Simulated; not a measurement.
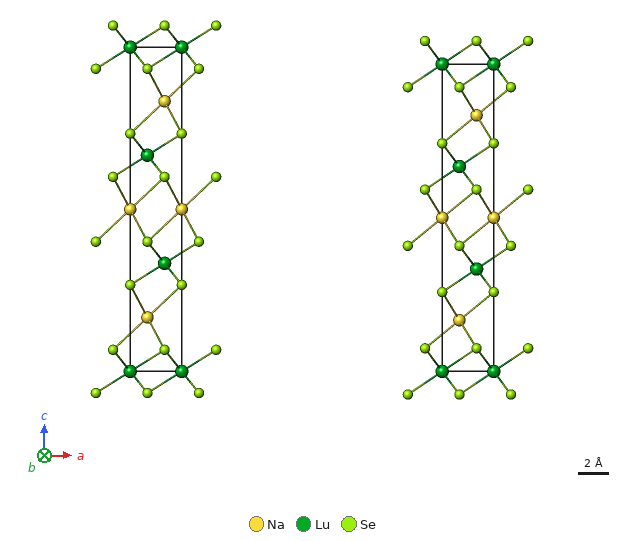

Two geometries of a crystal of NaLuSe₂ (built on the NaFeO2 type), drawn at one scale. One is the start of a relaxation, the other its converged end. The picture is a ball-and-stick view of the conventional cell (3 times the calculation's cell), seen along the b axis. Lengths and directions refer to the drawn axes.

These are results of DFT PBE, scalar-relativistic, plane waves, PAW, not measurements. (plane-wave cutoff 420 eV; k-point mesh 10 × 10 × 10; occupations gaussian; smearing width 0.05 eV; no spin polarisation; cell and atoms relaxed; force threshold 0.01 eV/Å; at most 60 steps)

Which geometry has the lower energy?

The right one is the relaxed one. The largest moves relative to the cell, 0.18 Å, are those of Se atoms. Lu and Na stay in place. The drawn cell changes as follows: a = b 4.070 → 4.069 Å (0.0 %), c 22.161 → 21.007 Å (−5.2 %); the volume changes by −5.2 %. Among the contacts that change: Na–Se 3.230 → 3.035 Å, Lu–Se 2.775 → 2.831 Å. Among the angles between lasting bonds that change: Na–Se–Na 78.1° → 84.2°, Se–Na–Se 101.9° → 95.8°, Se–Na–Se 78.1° → 84.2°. The space group stays R-3m (No. 166). Over 4 accepted moves (5 points after the start) the energy falls by 0.192 eV per cell of the calculation. Largest force component: 1 eV/Å at the start, 0.0075 eV/Å at the end. Pressure: 1.07 GPa at the start and 0.02 GPa at the end. The SCF was repeated once at an unchanged geometry on a basis and grid sized afresh for the cell, which shifted the energy by 0.6 meV per cell of the calculation at most.

Run time: the PBE cell relaxation behind this (4 atoms in its input) needed 1.9 min on 2 threads of Arm Neoverse V2, with a peak memory of 0.66 GiB. Command: `dft run input.yaml --threads 2 --pin off --max-ram 2662MiB --backend cpu --events-out ev --progress --plain --runs-dir out`. The host was shared with other jobs. The program was a development build.
